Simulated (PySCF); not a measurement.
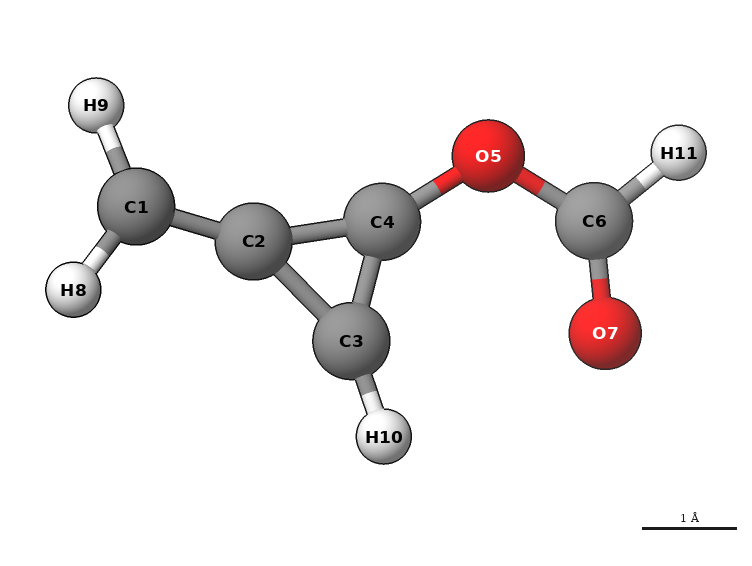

The atoms are numbered. Geometry: a distorted geometry made from a computed GFN2-xTB structure, not a minimum.

Give these bond angles: C1–C2–C3, C2–C1–H8, C2–C1–H9, C2–C3–C4, C2–C4–C3, C3–C2–C4, C3–C4–O5, C4–C3–H10, C4–O5–C6, O5–C6–O7, O5–C6–H11, O7–C6–H11.

```
    angle  degrees
 C1–C2–C3    149.6
 C2–C1–H8    113.1
 C2–C1–H9    118.9
 C2–C3–C4     59.8
 C2–C4–C3     65.9
 C3–C2–C4     54.3
 C3–C4–O5    136.7
C4–C3–H10    147.1
 C4–O5–C6    117.6
 O5–C6–O7    127.3
O5–C6–H11    109.5
O7–C6–H11    123.0
```

The PBE0/pcSseg-1 NMR shielding run behind this (11 atoms in its input) took 11 s on one thread (processor not recorded).
